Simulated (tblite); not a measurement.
C4H15ClN2Si3: geometry relaxation

C4H15ClN2Si3, SMILES C=C[Si@H](C)N[Si@H](Cl)N[SiH2]C, computed with GFN2-xTB geometry optimisation, gas phase (tblite 0.8.0).

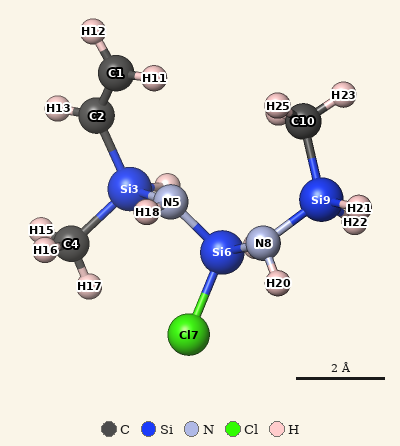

*The starting structure (ball-and-stick view, seen at a tilt; atoms are numbered from 1 in the order of the input).*

## Summary

- outcome: converged
- total energy: −867.7657 eV
- hardware: 1 CPU thread, shared host
- wall time: 3.5 s
- peak memory: 0.26 GiB

## Input file
```
{"job": {"xc": "GFN2-xTB", "basis": "xTB", "kind": "relax"}, "charge": 0, "multiplicity": 1}
C     -1.694200     2.548300     0.496900
C     -2.410300     1.548400    -0.047900
Si    -1.758100    -0.133500    -0.482700
C     -3.064000    -1.401900    -0.156200
N     -0.351200    -0.375600     0.400700
Si     0.660500    -1.531600    -0.252400
Cl     0.031500    -3.412500     0.199600
N      2.068100    -1.267100     0.652900
Si     3.163400    -0.270100    -0.155400
C      2.680400     1.509700    -0.195700
H     -0.647000     2.459400     0.727600
H     -2.181300     3.498900     0.722300
H     -3.464600     1.684200    -0.244800
H     -1.443000    -0.102500    -1.932900
H     -4.016800    -1.125600    -0.614400
H     -3.246200    -1.518300     0.938600
H     -2.779500    -2.385900    -0.539800
H     -0.532900    -0.584000     1.368200
H      0.869400    -1.420400    -1.702100
H      2.506600    -2.171300     0.806800
H      4.422300    -0.412600     0.594300
H      3.413600    -0.814600    -1.505800
H      3.500200     2.128400    -0.601100
H      1.792900     1.678000    -0.820300
H      2.469000     1.896300     0.806300
```

The first line tells a small driver script what to run in tblite; the rest is the geometry in Å.

Command:
```bash
OMP_NUM_THREADS=1 python <driver script> task.json out
```

## The program's output
```
step      E/eV     max force
  0    -866.87640    2.330
  1    -867.09410    1.178
  2    -867.15525    0.729
  3    -867.21223    0.805
  4    -867.33670    0.856
  5    -867.41099    0.785
  6    -867.46997    0.419
  7    -867.50005    0.348
  8    -867.52241    0.364
  9    -867.54427    0.333
 10    -867.56271    0.282
 11    -867.57897    0.307
 12    -867.59385    0.285
 13    -867.60646    0.258
 14    -867.61617    0.214
 15    -867.62465    0.237
 16    -867.63299    0.309
 17    -867.64249    0.310
 18    -867.65286    0.226
 19    -867.66155    0.152
 20    -867.66730    0.160
 21    -867.67204    0.238
 22    -867.67770    0.225
 23    -867.68520    0.200
 24    -867.69032    0.169
 25    -867.69361    0.119
 26    -867.69701    0.116
 27    -867.70002    0.170
 28    -867.70280    0.178
 29    -867.70536    0.161
 30    -867.70776    0.108
 31    -867.70979    0.110
 32    -867.71152    0.099
 33    -867.71321    0.074
 34    -867.71499    0.092
 35    -867.71671    0.095
 36    -867.71826    0.078
 37    -867.71979    0.099
 38    -867.72173    0.094
 39    -867.72453    0.153
 40    -867.72804    0.173
 41    -867.73151    0.156
 42    -867.73421    0.149
 43    -867.73626    0.109
 44    -867.73801    0.123
 45    -867.73955    0.097
 46    -867.74062    0.095
 47    -867.74139    0.069
 48    -867.74223    0.072
 49    -867.74324    0.068
 50    -867.74427    0.089
 51    -867.74530    0.089
 52    -867.74635    0.069
 53    -867.74733    0.074
 54    -867.74805    0.055
 55    -867.74860    0.059
 56    -867.74913    0.059
 57    -867.74975    0.061
 58    -867.75044    0.057
 59    -867.75106    0.055
 60    -867.75156    0.048
 61    -867.75205    0.057
 62    -867.75255    0.052
 63    -867.75301    0.042
 64    -867.75340    0.044
 65    -867.75382    0.052
 66    -867.75435    0.058
 67    -867.75503    0.051
 68    -867.75573    0.055
 69    -867.75629    0.047
 70    -867.75667    0.054
 71    -867.75700    0.043
 72    -867.75737    0.040
 73    -867.75774    0.036
 74    -867.75774    0.036
 75    -867.75787    0.026
 76    -867.75804    0.028
 77    -867.75816    0.035
 78    -867.75844    0.036
 79    -867.75869    0.046
 80    -867.75887    0.035
 81    -867.75905    0.030
 82    -867.75925    0.037
 83    -867.75944    0.030
 84    -867.75959    0.029
 85    -867.75972    0.028
 86    -867.75985    0.028
 87    -867.75999    0.023
 88    -867.76012    0.024
 89    -867.76025    0.024
 90    -867.76041    0.033
 91    -867.76057    0.032
 92    -867.76069    0.021
 93    -867.76078    0.019
 94    -867.76087    0.023
 95    -867.76100    0.032
 96    -867.76115    0.031
 97    -867.76128    0.024
 98    -867.76139    0.021
 99    -867.76151    0.025
100    -867.76165    0.033
101    -867.76178    0.029
102    -867.76187    0.020
103    -867.76195    0.021
104    -867.76204    0.029
105    -867.76214    0.032
106    -867.76224    0.026
107    -867.76231    0.016
108    -867.76239    0.021
109    -867.76247    0.023
110    -867.76255    0.021
111    -867.76261    0.014
112    -867.76264    0.016
113    -867.76269    0.022
114    -867.76275    0.025
115    -867.76282    0.022
116    -867.76286    0.013
117    -867.76289    0.011
118    -867.76293    0.013
119    -867.76297    0.017
120    -867.76301    0.015
121    -867.76306    0.013
122    -867.76309    0.015
123    -867.76314    0.013
124    -867.76319    0.015
125    -867.76324    0.022
126    -867.76330    0.023
127    -867.76336    0.017
128    -867.76340    0.012
129    -867.76343    0.012
130    -867.76346    0.018
131    -867.76350    0.019
132    -867.76354    0.018
133    -867.76357    0.014
134    -867.76361    0.011
135    -867.76364    0.014
136    -867.76367    0.018
137    -867.76371    0.015
138    -867.76373    0.011
139    -867.76376    0.009
140    -867.76379    0.018
141    -867.76383    0.024
142    -867.76387    0.019
143    -867.76390    0.012
144    -867.76392    0.011
145    -867.76395    0.018
146    -867.76399    0.024
147    -867.76402    0.020
148    -867.76406    0.010
149    -867.76408    0.012
150    -867.76410    0.015
151    -867.76413    0.017
152    -867.76415    0.012
153    -867.76416    0.007
154    -867.76418    0.008
155    -867.76419    0.010
156    -867.76420    0.009
157    -867.76421    0.005
158    -867.76422    0.006
159    -867.76423    0.007
160    -867.76424    0.009
161    -867.76425    0.012
162    -867.76427    0.010
163    -867.76428    0.007
164    -867.76429    0.006
165    -867.76430    0.009
166    -867.76432    0.013
167    -867.76434    0.011
168    -867.76436    0.014
169    -867.76438    0.013
170    -867.76440    0.013
171    -867.76442    0.012
172    -867.76443    0.007
173    -867.76444    0.007
174    -867.76445    0.007
175    -867.76446    0.009
176    -867.76448    0.008
177    -867.76449    0.009
178    -867.76450    0.007
179    -867.76451    0.007
180    -867.76452    0.007
181    -867.76453    0.008
182    -867.76455    0.009
183    -867.76458    0.013
184    -867.76460    0.014
185    -867.76462    0.007
186    -867.76464    0.007
187    -867.76465    0.010
188    -867.76467    0.013
189    -867.76468    0.010
190    -867.76469    0.005
191    -867.76470    0.005
192    -867.76471    0.010
193    -867.76472    0.012
194    -867.76473    0.008
195    -867.76473    0.005
196    -867.76474    0.006
197    -867.76475    0.012
198    -867.76476    0.014
199    -867.76477    0.009
200    -867.76477    0.005
201    -867.76478    0.005
202    -867.76478    0.009
203    -867.76479    0.011
204    -867.76481    0.010
205    -867.76482    0.009
206    -867.76483    0.009
207    -867.76485    0.011
208    -867.76486    0.010
209    -867.76487    0.008
210    -867.76488    0.007
211    -867.76489    0.009
212    -867.76490    0.013
213    -867.76492    0.012
214    -867.76494    0.007
215    -867.76495    0.008
216    -867.76496    0.010
217    -867.76497    0.013
218    -867.76499    0.010
219    -867.76500    0.006
220    -867.76501    0.006
221    -867.76502    0.009
222    -867.76502    0.008
223    -867.76503    0.007
224    -867.76504    0.005
225    -867.76504    0.005
226    -867.76504    0.007
227    -867.76505    0.005
228    -867.76505    0.004
229    -867.76506    0.005
230    -867.76506    0.005
231    -867.76507    0.006
232    -867.76508    0.005
233    -867.76509    0.007
234    -867.76510    0.006
235    -867.76511    0.007
236    -867.76512    0.009
237    -867.76514    0.009
238    -867.76515    0.010
239    -867.76517    0.009
240    -867.76518    0.010
241    -867.76520    0.008
242    -867.76521    0.006
243    -867.76522    0.005
244    -867.76523    0.008
245    -867.76524    0.009
246    -867.76525    0.006
247    -867.76526    0.007
248    -867.76527    0.007
249    -867.76528    0.009
250    -867.76529    0.007
251    -867.76530    0.006
252    -867.76530    0.006
253    -867.76531    0.005
254    -867.76531    0.005
255    -867.76532    0.004
256    -867.76533    0.005
257    -867.76534    0.005
258    -867.76534    0.006
259    -867.76535    0.006
260    -867.76536    0.006
261    -867.76537    0.006
262    -867.76537    0.006
263    -867.76538    0.005
264    -867.76538    0.005
265    -867.76539    0.006
266    -867.76540    0.009
267    -867.76542    0.011
268    -867.76543    0.009
269    -867.76544    0.007
270    -867.76545    0.006
271    -867.76546    0.008
272    -867.76547    0.008
273    -867.76549    0.006
274    -867.76550    0.007
275    -867.76551    0.007
276    -867.76552    0.009
277    -867.76553    0.008
278    -867.76554    0.006
279    -867.76555    0.007
280    -867.76556    0.008
281    -867.76556    0.006
282    -867.76557    0.005
283    -867.76558    0.006
284    -867.76558    0.007
285    -867.76559    0.007
286    -867.76560    0.006
287    -867.76561    0.005
288    -867.76561    0.006
289    -867.76562    0.007
290    -867.76563    0.007
291    -867.76563    0.006
292    -867.76564    0.007
293    -867.76564    0.008
294    -867.76565    0.008
295    -867.76566    0.006
296    -867.76566    0.004
297    -867.76566    0.004
298    -867.76567    0.004
```

## Trajectory as extended XYZ (Å, eV, eV/Å), 4 of the 12 frames kept, from step=0 to step=298
```
25
Properties=species:S:1:pos:R:3:forces:R:3 step=0 energy=-866.87640
C    -1.6942    2.5483    0.4969   -1.2110  -0.4150  -0.4550
C    -2.4103    1.5484   -0.0479    0.5970   1.1140   0.7470
Si   -1.7581   -0.1335   -0.4827   -1.2240   1.0910  -1.6560
C    -3.0640   -1.4019   -0.1562   -0.9490  -0.9430   0.7390
N    -0.3512   -0.3756    0.4007    0.1620   0.3840   1.0040
Si    0.6605   -1.5316   -0.2524    0.3230  -1.4740  -0.9000
Cl    0.0315   -3.4125    0.1996    0.0550   0.0640  -0.1620
N     2.0681   -1.2671    0.6529    0.2360  -1.6390   0.7120
Si    3.1634   -0.2701   -0.1554    2.1900   0.2990  -0.5850
C     2.6804    1.5097   -0.1957   -0.3000   1.3320  -0.1990
H    -0.6470    2.4594    0.7276   -0.0660  -0.0820  -0.0460
H    -2.1813    3.4989    0.7223    0.3340  -0.2370  -0.0190
H    -3.4646    1.6842   -0.2448    0.0300   0.2650   0.0260
H    -1.4430   -0.1025   -1.9329    0.0410  -0.0780   0.1870
H    -4.0168   -1.1256   -0.6144    0.1970  -0.1250   0.1190
H    -3.2462   -1.5183    0.9386    0.0760   0.0410  -0.7880
H    -2.7795   -2.3859   -0.5398   -0.1120   0.1800   0.1140
H    -0.5329   -0.5840    1.3682    0.0810   0.3560   0.3540
H     0.8694   -1.4204   -1.7021   -0.3030  -0.0940   0.2370
H     2.5066   -2.1713    0.8068    0.0440   0.3040   0.4230
H     4.4223   -0.4126    0.5943   -0.0410  -0.0440   0.0330
H     3.4136   -0.8146   -1.5058    0.0290   0.1590  -0.0260
H     3.5002    2.1284   -0.6011   -0.4270  -0.3440   0.1430
H     1.7929    1.6780   -0.8203    0.2670   0.0090   0.2530
H     2.4690    1.8963    0.8063   -0.0300  -0.1220  -0.2520
25
Properties=species:S:1:pos:R:3:forces:R:3 step=108 energy=-867.76239
C    -1.6518    2.5330    0.5876    0.0060   0.0200   0.0010
C    -2.4450    1.6143    0.0611    0.0010  -0.0020  -0.0080
Si   -1.9041   -0.0569   -0.6247   -0.0100  -0.0020   0.0110
C    -3.1575   -1.4026   -0.1523   -0.0090  -0.0070   0.0040
N    -0.3247   -0.4016    0.0153   -0.0010  -0.0080   0.0030
Si    0.6852   -1.7467   -0.3335    0.0100   0.0020  -0.0110
Cl    0.0075   -3.4465    0.5182   -0.0060  -0.0100   0.0020
N     2.2380   -1.4560    0.3592   -0.0020   0.0060  -0.0030
Si    3.3922   -0.2357   -0.0935    0.0000  -0.0030   0.0030
C     2.5251    1.4459   -0.1463    0.0010  -0.0050  -0.0030
H    -0.5876    2.3812    0.6781   -0.0140   0.0000  -0.0020
H    -2.0179    3.4824    0.9497    0.0010   0.0000   0.0050
H    -3.5027    1.8384   -0.0113    0.0150  -0.0050   0.0080
H    -1.7622    0.0080   -2.0889    0.0040   0.0030  -0.0180
H    -4.1149   -1.2479   -0.6406   -0.0010   0.0070  -0.0080
H    -3.3372   -1.4315    0.9193    0.0120   0.0040   0.0060
H    -2.7924   -2.3824   -0.4455    0.0020  -0.0020   0.0020
H    -0.0249    0.1746    0.7839    0.0020  -0.0040   0.0040
H     0.6906   -1.9493   -1.7776    0.0030  -0.0100   0.0090
H     2.6355   -2.2440    0.8441   -0.0070   0.0070  -0.0100
H     4.4249   -0.2957    0.9466   -0.0010   0.0030   0.0110
H     3.9716   -0.5382   -1.4109    0.0030   0.0030  -0.0040
H     3.1843    2.2111   -0.5452   -0.0050   0.0000   0.0010
H     1.6405    1.4033   -0.7753    0.0010   0.0080   0.0010
H     2.2164    1.7670    0.8450   -0.0030  -0.0050  -0.0060
25
Properties=species:S:1:pos:R:3:forces:R:3 step=189 energy=-867.76468
C    -1.5896    2.5432    0.5507   -0.0010   0.0030   0.0010
C    -2.4118    1.6104    0.0979   -0.0010  -0.0020  -0.0010
Si   -1.9038   -0.0598   -0.6168    0.0030  -0.0030   0.0020
C    -3.1668   -1.3947   -0.1399    0.0010   0.0000   0.0030
N    -0.3242   -0.4301    0.0086    0.0020  -0.0010   0.0020
Si    0.6883   -1.7672   -0.3610    0.0060   0.0070  -0.0050
Cl    0.0206   -3.4784    0.4766   -0.0050  -0.0050  -0.0010
N     2.2380   -1.4690    0.3366    0.0020  -0.0010  -0.0010
Si    3.3781   -0.2123   -0.0461    0.0000  -0.0020  -0.0020
C     2.4681    1.4424   -0.1663    0.0000  -0.0010   0.0000
H    -0.5204    2.4041    0.5529   -0.0020  -0.0020  -0.0020
H    -1.9360    3.4904    0.9371   -0.0040   0.0020   0.0000
H    -3.4743    1.8208    0.1130    0.0010   0.0010   0.0020
H    -1.7737    0.0189   -2.0821   -0.0020  -0.0010  -0.0050
H    -4.1337   -1.2160   -0.6007    0.0040   0.0000  -0.0010
H    -3.3171   -1.4394    0.9356   -0.0010   0.0020   0.0040
H    -2.8241   -2.3748   -0.4584   -0.0020   0.0010  -0.0030
H    -0.0130    0.1407    0.7768    0.0000   0.0010   0.0010
H     0.6965   -1.9641   -1.8058   -0.0010   0.0030   0.0030
H     2.6490   -2.2694    0.7889    0.0020   0.0010   0.0020
H     4.3408   -0.2317    1.0617   -0.0020   0.0010   0.0000
H     4.0529   -0.4970   -1.3219    0.0020  -0.0030   0.0010
H     3.1329    2.2256   -0.5179   -0.0010   0.0010  -0.0010
H     1.6320    1.3766   -0.8564    0.0000   0.0000  -0.0020
H     2.0804    1.7548    0.7994    0.0010  -0.0010   0.0030
25
Properties=species:S:1:pos:R:3:forces:R:3 step=298 energy=-867.76567
C    -1.6068    2.5682    0.4802    0.0010  -0.0010   0.0000
C    -2.4378    1.5989    0.1320    0.0000   0.0010  -0.0010
Si   -1.9392   -0.0691   -0.5954    0.0010   0.0040  -0.0010
C    -3.1676   -1.4128   -0.0588    0.0000  -0.0010   0.0000
N    -0.3311   -0.4138   -0.0281    0.0000   0.0000   0.0010
Si    0.6976   -1.7223   -0.4521   -0.0020  -0.0020   0.0010
Cl   -0.0063   -3.4841    0.2372    0.0030   0.0010  -0.0010
N     2.2207   -1.4763    0.3208    0.0000   0.0000  -0.0010
Si    3.3975   -0.2295    0.0325    0.0000   0.0010   0.0000
C     2.5037    1.4252   -0.1757    0.0010   0.0010   0.0000
H    -0.5388    2.4614    0.3771   -0.0010   0.0010   0.0000
H    -1.9448    3.5130    0.8800    0.0010  -0.0020  -0.0020
H    -3.5000    1.7758    0.2493    0.0010  -0.0020  -0.0020
H    -1.8674   -0.0015   -2.0655    0.0000   0.0000   0.0000
H    -4.1472   -1.2588   -0.5011   -0.0020   0.0020   0.0000
H    -3.2928   -1.4361    1.0207    0.0000   0.0010   0.0020
H    -2.8173   -2.3938   -0.3650   -0.0010  -0.0030   0.0000
H     0.0010    0.1641    0.7258    0.0000   0.0010   0.0010
H     0.7673   -1.8247   -1.9054   -0.0010   0.0000  -0.0010
H     2.5960   -2.2956    0.7702   -0.0010   0.0000   0.0000
H     4.2618   -0.2420    1.2186   -0.0010   0.0000   0.0000
H     4.1792   -0.5270   -1.1779    0.0000   0.0000   0.0010
H     3.1928    2.2007   -0.4961   -0.0010   0.0020   0.0000
H     1.7143    1.3496   -0.9179    0.0000   0.0010   0.0010
H     2.0546    1.7550    0.7571    0.0000   0.0000   0.0000
```

Hardware: one thread of Arm Neoverse V2. The machine was shared with other jobs.
